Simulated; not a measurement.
System: YBi3P4.

The calculation's input:

```
crystal:
  lattice:
    - [6.16889659, 0.0, 0.0]
    - [0.0, 6.16889659, 0.0]
    - [0.0, 0.0, 6.16889659]
  atoms:
    - { symbol: "Y", position: [0.0, 0.0, 0.0] }
    - { symbol: Bi, position: [0.0, 0.5, 0.0] }
    - { symbol: Bi, position: [0.0, 0.0, 0.5] }
    - { symbol: Bi, position: [0.5, 0.0, 0.0] }
    - { symbol: P, position: [0.7629189, 0.2370811, 0.7629189] }
    - { symbol: P, position: [0.2370811, 0.7629189, 0.7629189] }
    - { symbol: P, position: [0.7629189, 0.7629189, 0.2370811] }
    - { symbol: P, position: [0.2370811, 0.2370811, 0.2370811] }
kpoints:
  mp_grid: { grid: [4, 4, 4] }
hamiltonian:
  xc: pbesol
scf:
  occupations: { method: fermi_dirac, width: 0.03 }
relax:
  f_tol: 0.01
  cell: {}
  max_steps: 120
output:
  write_density: true
  write_potential: true
  elf: true
  volumetric_format: npy
```

Run with:

```sh
dft run input.yaml --threads 4 --pin off --max-ram 4608MiB --backend cpu --events-out ev --progress --plain --runs-dir out
```

Below, planes, directions and counts refer to the conventional cell (a = 6.70 Å, b = 6.70 Å, c = 6.70 Å, α = 90.00°, β = 90.00°, γ = 90.00°).

The fields are those of the run's last geometry, not of the input's.

Space group P-43m; a cell that goes back to a database of computed crystals (as listed there, or changed since), not necessarily the ambient phase; started from the VCu3S4-215 prototype, which need not be the ambient phase.

Level of theory: DFT, PBEsol, plane waves, PAW.

**Predict the valence pseudo-density and electron localisation function between the atoms.**

Y–P (2.69 Å): ρ at the midpoint is about 0.37 e/Å³; the ELF peaks at about 0.90 in the valence shell of P, 0.9 Å from its nucleus, and is about 0.45 at the midpoint.
Bi–P (2.84 Å): ρ is about 0.32 e/Å³ halfway; the ELF peaks at about 0.80 in the valence shell of P, 0.9 Å from its nucleus, and drops to about 0.35 between the two atoms.
Y–Bi (3.35 Å): the density is about 0.13 e/Å³ at the midpoint; the ELF is about 0.15 at the midpoint (no shared electron pair shows on this line).

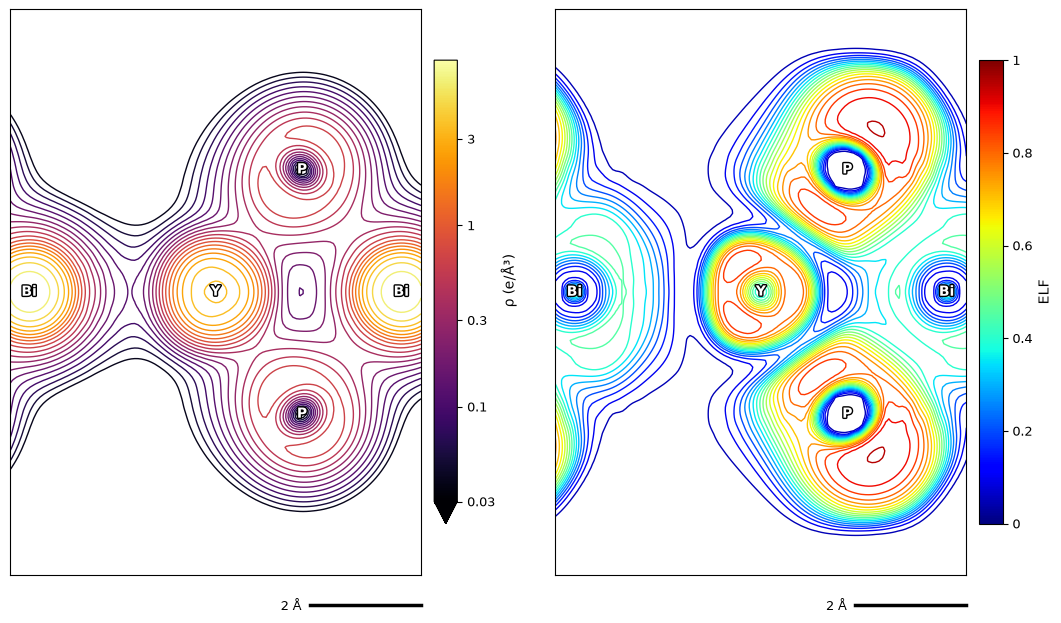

Computed valence pseudo-density and electron localisation function on the (101̄) plane of the conventional cell, in this order. 

In a PAW calculation such maps are meaningful between the atoms, not at the nuclei.

Cost: the PBEsol relaxation behind this (8 atoms in its input) took 29 s on 4 threads of Arm Neoverse V1, with a peak memory of 0.7 GiB. The host was shared, so the time is rough. The program was a development build.
